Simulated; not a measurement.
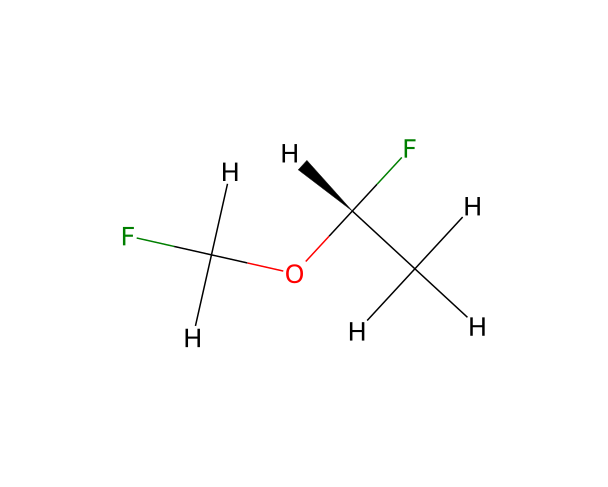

2D structure.

> Transcribe the drawing into SMILES.

C[C@@H](F)OCF

> What is the molecular formula?

C3H6F2O.

> An optimisation with PBE0-D4/def2-TZVP gave a structure of which point group?

C1.

The parts below concern this one geometry. Atoms keep their numbers from picture to picture. Computed geometry: PBE0-D4/def2-TZVP optimisation.

## Shape

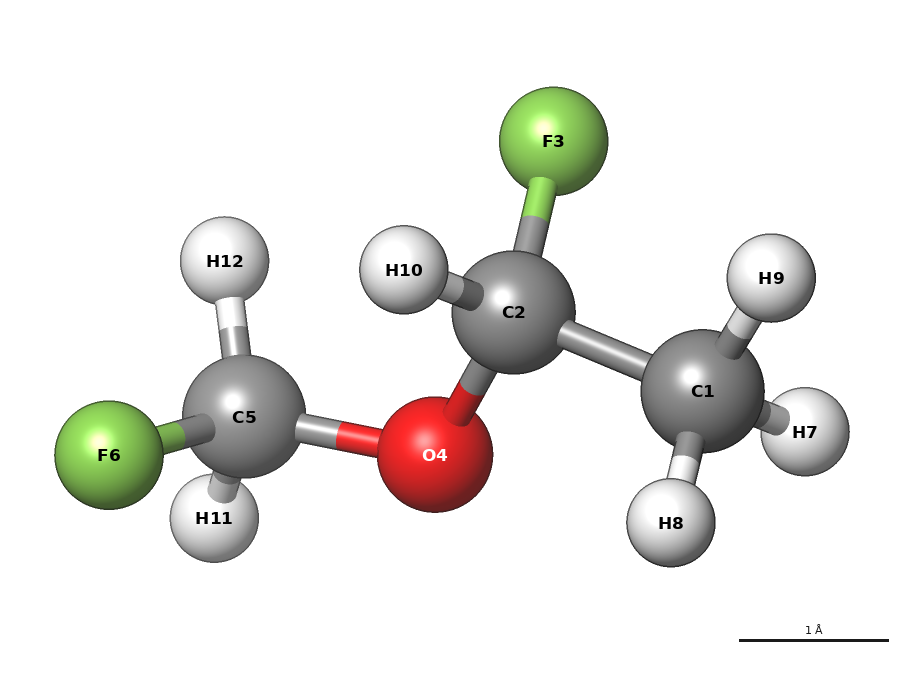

Atoms carry their numbers in the input.

What are the angles C1–C2–O4, C1–C2–H10, C2–C1–H7, C2–C1–H9, C2–O4–C5, F3–C2–O4, F3–C2–H10, O4–C2–H10, O4–C5–F6, O4–C5–H11, O4–C5–H12, F6–C5–H12?

| angle | degrees |
| --- | --- |
| C1–C2–O4 | 108.9 |
| C1–C2–H10 | 113.0 |
| C2–C1–H7 | 109.5 |
| C2–C1–H9 | 109.9 |
| C2–O4–C5 | 114.9 |
| F3–C2–O4 | 108.7 |
| F3–C2–H10 | 106.0 |
| O4–C2–H10 | 110.6 |
| O4–C5–F6 | 110.5 |
| O4–C5–H11 | 107.1 |
| O4–C5–H12 | 112.0 |
| F6–C5–H12 | 107.3 |

## Dipole moment

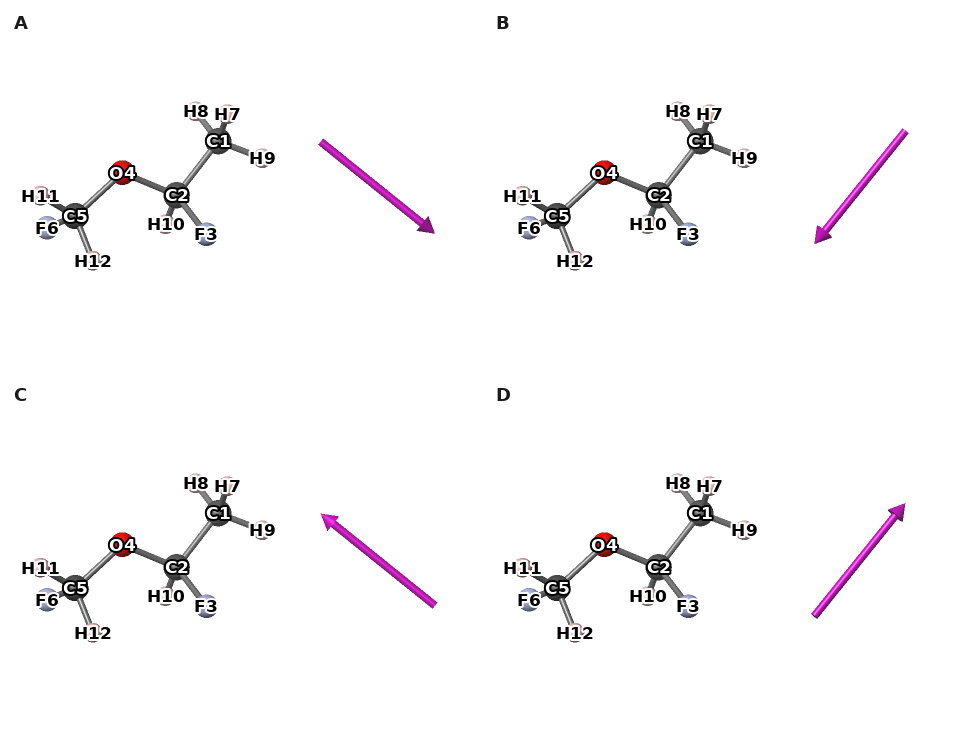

The same molecule four times, each with an arrow. Level of theory: RKS PBE0-D4/def2-TZVP.

> Which arrow points along the dipole moment, from the negative to the positive end?

D. The dipole moment is 0.56 D; it points from the side of H12 to the side of H7, H8, H9 (the outermost atoms at the two ends).

## Electronic properties

Properties computed with RKS PBE0-D4/def2-QZVPP.

Predict the main results.

- HOMO energy (Kohn–Sham orbital): −9.32 eV
- LUMO energy (Kohn–Sham orbital): 0.95 eV
- HOMO–LUMO gap: 10.28 eV
- dispersion correction: −15.2 kJ/mol

## Vibrations

Harmonic vibrations computed with RKS PBE0-D4/def2-TZVP at a stationary point of the same level.

> How many vibrational modes are there, and where do they lie?

30 modes: 60, 127, 227, 261, 357, 478, 551, 639, 865, 922, 1045, 1108, 1125, 1147, 1195, 1217, 1304, 1379, 1388, 1436, 1448, 1477, 1479, 1525, 3064, 3070, 3074, 3146, 3161, 3164 cm⁻¹.

Wall times with 12 atoms in the input: PBE0-D4/def2-QZVPP single point, 7 s; PBE0-D4/def2-TZVP relaxation, 23 s; PBE0-D4/def2-TZVP vibrational analysis, 2.6 min. They ran on 4 threads (processor not recorded). This isn't a like-for-like benchmark. The program was a development build.
